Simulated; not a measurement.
# Ir3Ru2: a trial structure relaxed, part 2 of 3

Where does this trial cell of Ir3Ru2 go when cell and atoms are let free, and does the end survive a random kick?

DFT PBE, scalar-relativistic, plane waves, PAW. The steps go on from the part before.

## 5. Full relaxation

The end of the coarse run is made exact in the group found at a tolerance of 0.06 Å and reduced to its primitive cell.

File input.yaml:

```yaml
crystal:
  lattice:
    - [2.7625742334, 0.0, 0.0]
    - [-1.3812871167, 2.392459466, 0.0]
    - [0.0, 0.0, 21.5963671909]
  atoms:
    - { symbol: Ru, position: [0.3333333333, 0.6666666667, 0.8996746734] }
    - { symbol: Ru, position: [0.3333333333, 0.6666666667, 0.1003253266] }
    - { symbol: Ru, position: [0.6666666667, 0.3333333333, 0.1964736711] }
    - { symbol: Ru, position: [0.6666666667, 0.3333333333, 0.8035263289] }
    - { symbol: Ir, position: [0.3333333333, 0.6666666667, 0.2957022112] }
    - { symbol: Ir, position: [0.3333333333, 0.6666666667, 0.5] }
    - { symbol: Ir, position: [0.3333333333, 0.6666666667, 0.7042977888] }
    - { symbol: Ir, position: [0.6666666667, 0.3333333333, 0.0] }
    - { symbol: Ir, position: [0.6666666667, 0.3333333333, 0.3981870449] }
    - { symbol: Ir, position: [0.6666666667, 0.3333333333, 0.6018129551] }
basis:
  ecutwfc: 420
kpoints:
  mp_grid: { grid: [18, 18, 2] }
hamiltonian:
  xc: pbe
scf:
  occupations: { method: gaussian, width: 0.1 }
output:
  forces: true
  stress: true
  eigenvalues: true
  write_density: true
  write_potential: true
  elf: true
  volumetric_format: npy
relax:
  adjacent_minimum: "off"
  f_tol: 0.01
  max_steps: 80
  cell: { stress_tol: 0.05 }
```

Command:

```console
> dft run input.yaml --threads 4 --pin off --max-ram 8192MiB --backend cpu --events-out ev --progress --plain --runs-dir out
```

Log:

```text
Warning: RAYON_NUM_THREADS=4 ignored (pool sized by the plan → 4); use --threads N
Engine: dft, aarch64-unknown-linux-gnu
Pseudopotentials: kind: paw
Pseudopotential: Ru, paw, valence charge 16, recommended cutoff 420 eV (normal), Ru.paw
Pseudopotential: Ir, paw, valence charge 17, recommended cutoff 420 eV (normal), Ir.paw
Functional definition: PBE
  parameter kappa = 0.804
  parameter beta = 0.06672455060314922
  exchange = pbe_x(kappa = kappa, mu = beta*pi^2/3)
  correlation = pbe_c(beta = beta)
Crystal: 10 atoms, lattice volume = 142.738 Å³
Basis set: ecut = 420 eV, 2791 PW (Γ), exchange–correlation on 40×40×300 points (8 copies of the dense FFT grid, shifted against one another)
Bands: 100, of which v1, the nominal top of the filled ones, is band 83 counted from 1 (82 counted from 0)
Symmetry: 12 space group operations
Space group: P-6m2 (ITA 187), of the structure as read, at distance tolerance 5.2e-5 Å
k-points: 74 of 648 (time reversal used)
Non-local potential: Ru, projectors of the file, l = 0: 3, l = 1: 2, l = 2: 2, l = 3: 1
Non-local potential: Ir, projectors of the file, l = 0: 3, l = 1: 2, l = 2: 2, l = 3: 1
PAW form: soft (Blöchl's): semilocal exchange-correlation on the pseudo side does not see the compensation charge
PAW one-centre angular grid: Ru, 590 points (default); XC on 64 Gauss nodes
PAW one-centre angular grid: Ir, 590 points (default); XC on 64 Gauss nodes
Initial density: superposition of atomic densities (neutral atoms: chi_scale 0, normalization atom), corrected by the library's trained network
Initial wavefunctions: pseudopotential atomic-orbital guess
Functional: x = pbe(κ = 0.804, μ = 0.2195149727645171), c = pbe(β = 0.06672455060314922)
SCF iter   1: F=—  HF=-95126.523217 eV  |F-HF|=—  |Δ(HF+E_count)|=         —  Δρ=1.04e-2  dr2=1.87e0  ethr=1.77e-3  ⟨swp⟩=5.0  Hψ=22782  notcnv=0  defer=33
preconditioner: auto → Kerker (q_TF=auto, 2.798 Å⁻¹)  [metal: Δε(μ)=0.004 eV  Ē_g=5.968 eV  σ=0.100 eV  W_gap=0.02  n_scr=60 (ndim 8)  ℏωp=28.8 eV  f_vac=0.000  D(μ)=10.46/eV (n_scr^D=126)]
SCF iter   2: F=—  HF=-95126.530901 eV  |F-HF|=—  |Δ(HF+E_count)|=   7.68e-3  Δρ=5.92e-3  dr2=7.00e-1  ethr=1.13e-3  ⟨swp⟩=1.0  Hψ=8510  notcnv=0  defer=48
SCF iter   3: F=—  HF=-95126.531286 eV  |F-HF|=—  |Δ(HF+E_count)|=   3.85e-4  Δρ=7.26e-4  dr2=1.72e-2  ethr=4.22e-4  ⟨swp⟩=1.0  Hψ=6914  notcnv=0  defer=48
SCF iter   4: F=—  HF=-95126.530832 eV  |F-HF|=—  |Δ(HF+E_count)|=   4.54e-4  Δρ=2.57e-4  dr2=3.13e-3  ethr=1.04e-5  ⟨swp⟩=1.0  Hψ=6914  notcnv=0  defer=48
SCF iter   5: F=—  HF=-95126.530804 eV  |F-HF|=—  |Δ(HF+E_count)|=   2.75e-5  Δρ=1.04e-4  dr2=1.91e-5  ethr=1.88e-6  ⟨swp⟩=1.0  Hψ=6914  notcnv=0  defer=48
SCF iter   6: F=—  HF=-95126.530815 eV  |F-HF|=—  |Δ(HF+E_count)|=   1.11e-5  Δρ=2.56e-5  dr2=1.41e-5  ethr=1.15e-8  ⟨swp⟩=2.0  Hψ=12678  notcnv=0  defer=48
SCF iter   7: F=—  HF=-95126.530815 eV  |F-HF|=—  |Δ(HF+E_count)|=   1.29e-7  Δρ=6.19e-6  dr2=4.07e-7  ethr=8.51e-9  ⟨swp⟩=1.0  Hψ=6914  notcnv=0  defer=48
SCF iter   8: F=-95126.530815 eV  HF=-95126.530815 eV  |F-HF|=9.08e-8  |Δ(HF+E_count)|=   2.26e-8  Δρ=1.67e-6  dr2=9.26e-8  ethr=6.02e-11  ⟨swp⟩=11.1  Hψ=44549  notcnv=0
SCF 1 converged in 8 iterations: F = -95126.530815 eV  dr2 = 9.26e-8
relax step   1: F+E_penalty+E_count = -95126.53081514 eV  Δ(F+E_penalty+E_count) = +0.000e0 eV  max|allowed force component| = 6.033e-2 eV/Å  Δτ_max = 0.0000 Å  P = -0.567 GPa  Ω = 142.738 Å³  (8 SCF iters, dr2 threshold 1.00e-7 eV, accepted)
[... 13 lines left out ...]
relax step   2: F+E_penalty+E_count = -95126.52218671 eV  Δ(F+E_penalty+E_count) = +8.628e-3 eV  max|allowed force component| = 4.726e-2 eV/Å  Δτ_max = 0.0102 Å  P = +2.766 GPa  Ω = 141.195 Å³  energy of the carried Pulay correction = +7.476e-4 eV  (6 SCF iters, dr2 threshold 1.00e-6 eV, rejected (line search))
[... 13 lines left out ...]
relax step   3: F+E_penalty+E_count = -95126.59022939 eV  Δ(F+E_penalty+E_count) = -5.941e-2 eV  max|allowed force component| = 8.094e-3 eV/Å  Δτ_max = 0.0065 Å  P = -0.549 GPa  Ω = 142.575 Å³  energy of the carried Pulay correction = +7.833e-5 eV  (9 SCF iters, accepted)
[... 12 lines left out ...]
relax step   4: F+E_penalty+E_count = -95126.59148587 eV  Δ(F+E_penalty+E_count) = -1.256e-3 eV  max|allowed force component| = 4.717e-3 eV/Å  Δτ_max = 0.0009 Å  P = +0.185 GPa  Ω = 142.250 Å³  energy of the carried Pulay correction = +2.355e-4 eV  (6 SCF iters, dr2 threshold 1.00e-6 eV, accepted)
[... 12 lines left out ...]
relax step   5: F+E_penalty+E_count = -95126.59149980 eV  Δ(F+E_penalty+E_count) = -1.393e-5 eV  max|allowed force component| = 1.216e-3 eV/Å  Δτ_max = 0.0006 Å  P = -0.000 GPa  Ω = 142.330 Å³  energy of the carried Pulay correction = +1.970e-4 eV  (6 SCF iters, dr2 threshold 1.02e-7 eV, accepted)
[... 9 lines left out ...]
relax step   6: F+E_penalty+E_count = -95126.59130743 eV  Δ(F+E_penalty+E_count) = +1.924e-4 eV  max|allowed force component| = 1.191e-3 eV/Å  Δτ_max = 0.0000 Å  P = +0.001 GPa  Ω = 142.330 Å³  stress off target by 7.32e-3 GPa  SCF on the basis re-selected at this cell (its energy is not comparable with the rows above)  (6 SCF iters)
basis re-selected at this cell: Δ(F+E_penalty+E_count) = +1.924e-4 eV, ΔP = +0.001 GPa vs the last step (what re-selecting the basis moved, of the pressure what is left beyond the Pulay correction that the steps carried, after the strain that the cell walked since its last selection, with what the two solves' SCF thresholds leave and, on support functions, any second-order correction that the steps lacked; it is no measure of the basis error at this ecutwfc). This SCF's stress stands 7.32e-3 GPa from its target on what of the cell is left free (relax.cell.stress_tol is 5.00e-2 GPa) and its largest allowed force component is 1.19e-3 eV/Å (relax.f_tol is 1.00e-2 eV/Å): within both
SCF converged after 6 iterations
Free energy (F): -95126.591307 eV
Harris-Foulkes:  -95126.591307 eV  (|F-HF|=2.91e-11)
Internal energy: -95126.539489 eV  (E = F + TS)
E sigma→0 (E₀):  -95126.565398 eV
Entropy (-TS):   -0.051818 eV (-5.182 meV/atom)
Fermi energy:    24.364105 eV
--- Per-component energies (eV) ---
  E_band       = -807.285802
  E_kinetic    = 5788.757797
  E_local      = -11673.657386  (includes V_loc(G=0)·N_el)
  E_nonlocal   = 1807.079013
  E_hartree    = 4151.416876
  E_xc         = -2368.664069
  E_vxc        = -2755.721783  (∫ρ·V_xc dr)
  E_paw        = -69182.507198  (= ΣΔE_a)
  E_vpaw       = -2276.576763  (= ΣTr[D̂ρ^β])
  E_aug_tail   = -0.000360  (compensation charges beyond the density's cutoff)
  E_ewald      = -23648.964162
  E_smearing   = -0.051818  (= −TS)
  E_closure    = 0.000000  (closes the sum)
  Σ components = -95126.591307   (vs F -95126.591307, Δ=0.00e0)
--- Forces (eV/Å), atoms counted from 1 ---
  atom   1  Ru     0.00000000     0.00000000     0.00002729
  atom   2  Ru     0.00000000     0.00000000    -0.00002729
  atom   3  Ru    -0.00000000    -0.00000000     0.00107656
  atom   4  Ru    -0.00000000    -0.00000000    -0.00107656
  atom   5  Ir     0.00000000     0.00000000    -0.00119058
  atom   6  Ir     0.00000000     0.00000000     0.00000000
  atom   7  Ir     0.00000000     0.00000000     0.00119058
  atom   8  Ir    -0.00000000    -0.00000000    -0.00000000
  atom   9  Ir    -0.00000000    -0.00000000     0.00080566
  atom  10  Ir    -0.00000000    -0.00000000    -0.00080566
  max |Σ_I F_I| component: 7.40e-17 eV/Å
--- Stress (GPa, compression-positive) ---
        0.004745      -0.000000      -0.000000
        0.000000       0.004745       0.000000
       -0.000000       0.000000      -0.007324
  P = ⅓ Tr σ = 0.0007 GPa (0.007 kbar)
--- Band table (eV; the first three rows and the last of 74) ---
  k-point 0: bands = ["-68.5033", "-68.4967", "-68.4906", "-68.4529", "-68.4441", "-68.4033", "-48.9214", "-48.9213", "-48.7901", "-48.7899", "-25.6932", "-25.5605", "-25.4102", "-25.2987", "-25.2107", "-25.1067", "-25.1067", "-25.0907", "-25.0907", "-25.0745", "-25.0745", "-25.0745", "-25.0358", "-25.0358", "-25.0164", "-25.0164", "-24.9937", "-24.9937", "-19.2064", "-19.1971", "-18.6017", "-18.5899", "-18.5131", "-18.5131", "-18.5130", "-18.5130", "-18.3970", "-18.3970", "-18.3967", "-18.3967", "13.6858", "14.4136", "15.0298", "15.4317", "16.1376", "16.4229", "17.3385", "17.4672", "17.9272", "18.1957", "20.1920", "20.2748", "20.5031", "20.5411", "20.5411", "20.5676", "20.5676", "20.6478", "20.6478", "20.8323", "20.8323", "20.8388", "20.8388", "20.9577", "21.0689", "21.1287", "21.1287", "21.3184", "21.3184", "21.5086", "21.5086", "21.5619", "21.6794", "21.8070", "21.8070", "22.0125", "22.0125", "22.2965", "22.2965", "22.8216", "22.8353", "22.8353", "22.8763", "22.8763", "23.3129", "23.7405", "23.7405", "23.8386", "23.8386", "24.5232", "24.5232", "24.5315", "24.5315", "24.6252", "24.7734", "24.7734", "25.1399", "25.1399", "25.1655", "25.1655"]
[... 3 lines left out ...]
--- Relaxed structure (5 steps of the walk, 4 accepted, 1 SCFs on fresh bases) ---
  F+E_penalty+E_count = -95126.59130743 eV   max|allowed force component| = 1.191e-3 eV/Å   (the final SCF, on the basis selected at the relaxed cell)
  cell:  # Å, volume = 142.3298 Å³
    - [2.739305652953199, 0.0, 0.0]
    - [-1.3696528264765995, 2.372308284187789, 0.0]
    - [0.0, 0.0, 21.902027129246772]
  atoms:
    - { symbol: Ru, position: [0.3333333333333333, 0.6666666666666667, 0.8994970725165934] }
    - { symbol: Ru, position: [0.3333333333333333, 0.6666666666666667, 0.10050292748340692] }
    - { symbol: Ru, position: [0.6666666666666667, 0.33333333333333337, 0.19626434176115218] }
    - { symbol: Ru, position: [0.6666666666666667, 0.33333333333333337, 0.8037356582388478] }
    - { symbol: Ir, position: [0.3333333333333333, 0.6666666666666667, 0.29533108669458963] }
    - { symbol: Ir, position: [0.3333333333333333, 0.6666666666666667, 0.5000000000000001] }
    - { symbol: Ir, position: [0.3333333333333333, 0.6666666666666667, 0.7046689133054107] }
    - { symbol: Ir, position: [0.6666666666666667, 0.33333333333333337, 1.5060896532760639e-21] }
    - { symbol: Ir, position: [0.6666666666666667, 0.33333333333333337, 0.3979695270348807] }
    - { symbol: Ir, position: [0.6666666666666667, 0.33333333333333337, 0.6020304729651195] }
```

Wall time 2.7 min (4 threads of Arm Neoverse V2, shared host); peak memory 1.2 GiB.

Step by step:

```
step  energy from step 1 (eV/cell)  largest force component (eV/Å)  pressure (GPa)  volume (Å³)
   1                        0.0000                          0.0603           -0.57       142.74
   2                        0.0086                          0.0473            2.77       141.20
   3                       -0.0594                          0.0081           -0.55       142.58
   4                       -0.0607                          0.0047            0.18       142.25
   5                       -0.0607                          0.0012            0.00       142.33
   6                       -0.0605                          0.0012            0.00       142.33
```

Step 1 is the start. Step 6 repeats the geometry before it on a plane-wave basis chosen anew for that cell, so its energy need not be comparable with the rows above. Step 2 was tried and not accepted.

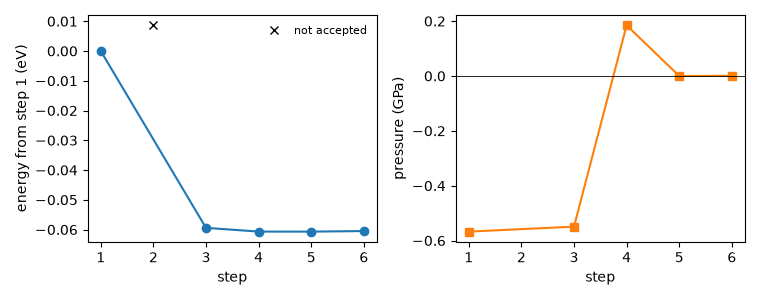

Energy and pressure along the relaxation.

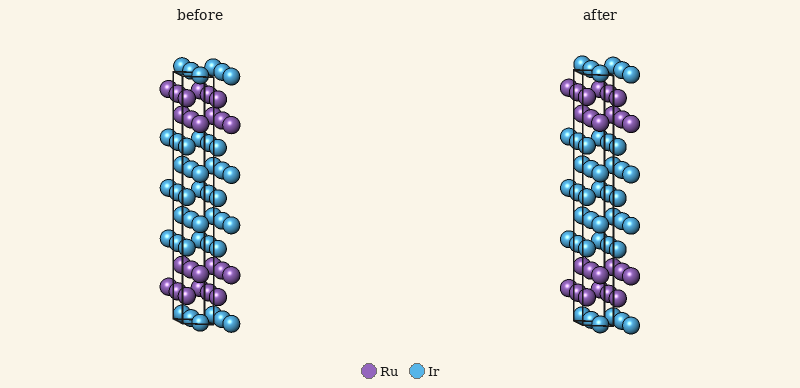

The structure before (left) and after (right) the relaxation, drawn at the same scale.

|  | before | after | change |
| --- | --- | --- | --- |
| a (Å) | 2.763 | 2.739 | -0.8 % |
| b (Å) | 2.763 | 2.739 | -0.8 % |
| c (Å) | 21.596 | 21.902 | +1.4 % |
| volume (Å³/atom) | 14.27 | 14.23 | -0.3 % |
| shortest distance (Å) | 2.618 | 2.627 | +0.3 % |
| space group (0.01 Å) | P-6m2 | P-6m2 | same |

The run keeps the 12 symmetry operations of the start, so it could not have lowered the symmetry.

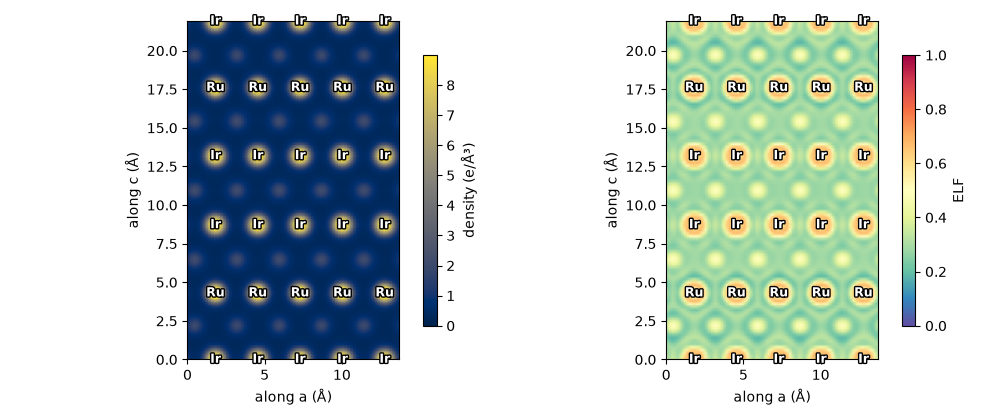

Density (left) and ELF (right) in a lattice plane of the grid's cell (edges 2.74 and 21.90 Å, at 0.333 of the third edge), which holds Ru and Ir. Only atoms in the plane are labelled; the density scale stops at 9.00 e/Å³. Both are smooth fields of the valence electrons: close to the nuclei they are not physical.

## 6. Changing settings: xc revpbe, ecutwfc left out

File input.yaml:

```yaml
crystal:
  lattice:
    - [2.739305653, 0.0, 0.0]
    - [-1.3696528265, 2.3723082842, 0.0]
    - [0.0, 0.0, 21.9020271292]
  atoms:
    - { symbol: Ru, position: [0.3333333333, 0.6666666667, 0.8994970725] }
    - { symbol: Ru, position: [0.3333333333, 0.6666666667, 0.1005029275] }
    - { symbol: Ru, position: [0.6666666667, 0.3333333333, 0.1962643418] }
    - { symbol: Ru, position: [0.6666666667, 0.3333333333, 0.8037356582] }
    - { symbol: Ir, position: [0.3333333333, 0.6666666667, 0.2953310867] }
    - { symbol: Ir, position: [0.3333333333, 0.6666666667, 0.5] }
    - { symbol: Ir, position: [0.3333333333, 0.6666666667, 0.7046689133] }
    - { symbol: Ir, position: [0.6666666667, 0.3333333333, 0.0] }
    - { symbol: Ir, position: [0.6666666667, 0.3333333333, 0.397969527] }
    - { symbol: Ir, position: [0.6666666667, 0.3333333333, 0.602030473] }
kpoints:
  mp_grid: { grid: [18, 18, 2] }
hamiltonian:
  xc: revpbe
scf:
  occupations: { method: gaussian, width: 0.1 }
output:
  forces: true
  eigenvalues: true
  stress: true
```

Command:

```console
> dft run input.yaml --threads 4 --pin off --max-ram 8192MiB --backend cpu --events-out ev --progress --plain --runs-dir out
```

Log, shortened:

```text
Warning: RAYON_NUM_THREADS=4 ignored (pool sized by the plan → 4); use --threads N
[...]
[... 3 set-up lines as earlier in the session ...]
Functional definition: revPBE
[...]
Crystal: 10 atoms, lattice volume = 142.330 Å³
[...]
  atom   5  Ir    -0.00000000    -0.00000000     0.00846079
  atom   6  Ir     0.00000000    -0.00000000     0.00000000
  atom   7  Ir    -0.00000000    -0.00000000    -0.00846079
  atom   8  Ir     0.00000000     0.00000000    -0.00000000
[...]
--- Stress (GPa, compression-positive) ---
        2.995886      -0.000000      -0.000000
       -0.000000       2.995886      -0.000000
       -0.000000      -0.000000       3.071833
  P = ⅓ Tr σ = 3.0212 GPa (30.212 kbar)
--- Band table (eV; the first three rows and the last of 74) ---
[...]
```

Wall time 19 s (4 threads of Arm Neoverse V2, shared host); peak memory 1 GiB.

```
    run     ending   energy change  pressure (GPa)  gap (eV)  force (eV/Å)  cycles     time
 step 5  converged               -             0.0      0.00          0.00       -  2.7 min
variant  converged  not comparable             3.0      0.00          0.01       8     19 s
```

Total energies don't compare across a change of functional; the pressure goes from 0.0 to 3.0 GPa. At this fixed cell a higher pressure means that this functional prefers a larger volume than the reference.

## 7. Kick test: the unmoved cell on a coarse mesh

File input.yaml:

```yaml
crystal:
  lattice:
    - [2.739305653, 0.0, 0.0]
    - [-1.3696528265, 2.3723082842, 0.0]
    - [0.0, 0.0, 21.9020271292]
  atoms:
    - { symbol: Ru, position: [0.3333333333, 0.6666666667, 0.8994970725] }
    - { symbol: Ru, position: [0.3333333333, 0.6666666667, 0.1005029275] }
    - { symbol: Ru, position: [0.6666666667, 0.3333333333, 0.1962643418] }
    - { symbol: Ru, position: [0.6666666667, 0.3333333333, 0.8037356582] }
    - { symbol: Ir, position: [0.3333333333, 0.6666666667, 0.2953310867] }
    - { symbol: Ir, position: [0.3333333333, 0.6666666667, 0.5] }
    - { symbol: Ir, position: [0.3333333333, 0.6666666667, 0.7046689133] }
    - { symbol: Ir, position: [0.6666666667, 0.3333333333, 0.0] }
    - { symbol: Ir, position: [0.6666666667, 0.3333333333, 0.397969527] }
    - { symbol: Ir, position: [0.6666666667, 0.3333333333, 0.602030473] }
basis:
  ecutwfc: 420
kpoints:
  mp_grid: { grid: [12, 12, 1] }
hamiltonian:
  xc: pbe
scf:
  occupations: { method: gaussian, width: 0.2 }
  lower_state_search: "off"
output:
  forces: true
  stress: true
  eigenvalues: true
```

Command:

```console
> dft run input.yaml --threads 4 --pin off --max-ram 8192MiB --backend cpu --events-out ev --progress --plain --runs-dir out
```

Log, shortened:

```text
[...]
SCF converged after 8 iterations
Free energy (F): -95126.620820 eV
[...]
E sigma→0 (E₀):  -95126.517641 eV
Entropy (-TS):   -0.206357 eV (-20.636 meV/atom)
Fermi energy:    24.378480 eV
[...]
--- Forces (eV/Å), atoms counted from 1 ---
  atom   1  Ru    -0.00000000    -0.00000000    -0.03809729
  atom   2  Ru    -0.00000000    -0.00000000     0.03809729
  atom   3  Ru    -0.00000000     0.00000000    -0.04715385
[...]
  atom   5  Ir     0.00000000    -0.00000000    -0.03919079
  atom   6  Ir     0.00000000    -0.00000000     0.00000000
  atom   7  Ir     0.00000000    -0.00000000     0.03919079
  atom   8  Ir     0.00000000     0.00000000    -0.00000000
[...]
--- Stress (GPa, compression-positive) ---
        0.272819       0.000000      -0.000000
        0.000000       0.272819      -0.000000
       -0.000000      -0.000000       0.153960
  P = ⅓ Tr σ = 0.2332 GPa (2.332 kbar)
--- Band table (eV; the first three rows and the last of 19) ---
[...]
```

Wall time 5.3 s (4 threads of Arm Neoverse V2, shared host); peak memory 0.67 GiB.

The cell holds 10 atoms.

(Part 2 of 3 ends here.)
